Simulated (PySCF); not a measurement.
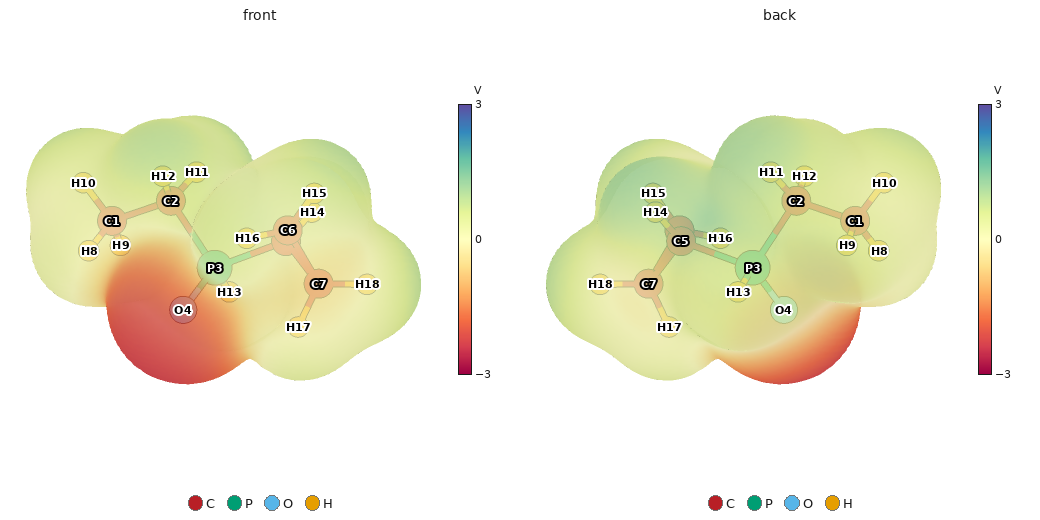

C5H11OP. The electrostatic potential painted on the density surface at 0.002 e/bohr³, seen from the front and from behind; the colour scale runs from red (negative) to blue (positive).

Geometry: GFN2-xTB.

All numbers below come from PBE0/def2-SVPD, SCF density, gas phase in PySCF 2.14.0.

| atom | x (Å) | y (Å) | z (Å) |
| --- | --- | --- | --- |
| C | 2.8326 | 0.2971 | -0.0422 |
| C | 1.5648 | -0.5068 | -0.2897 |
| P | 0.1847 | 0.6611 | -0.5945 |
| O | -0.0236 | 1.6420 | 0.4712 |
| C | -1.2714 | -0.3476 | -0.9887 |
| C | -2.1077 | -0.7437 | 0.1953 |
| C | -2.6006 | 0.3042 | -0.7404 |
| H | 2.6688 | 0.9904 | 0.7808 |
| H | 3.0918 | 0.8786 | -0.9264 |
| H | 3.6693 | -0.3533 | 0.2061 |
| H | 1.6789 | -1.1864 | -1.1345 |
| H | 1.2988 | -1.0915 | 0.5961 |
| H | 0.5273 | 1.2376 | -1.8223 |
| H | -1.1728 | -1.0395 | -1.8139 |
| H | -2.5771 | -1.7162 | 0.1914 |
| H | -1.7682 | -0.4169 | 1.1680 |
| H | -2.5871 | 1.3263 | -0.3904 |
| H | -3.4174 | 0.0711 | -1.4070 |

Q: Where is the surface potential most negative and most positive?

A: The most negative region (about −2.3 V, or −53 kcal/mol for a unit charge) lies over O4, the most positive (about +1.2 V, or +28 kcal/mol for a unit charge) over P3 and H14. O4 is a likely acceptor of a hydrogen bond.

Q: What dipole moment does the calculation give?

A: Its dipole moment is 3.90 D.

Time and hardware: the TDDFT PBE0/def2-SVPD run behind this (18 atoms in its input) took 2.2 min on one thread (processor not recorded).
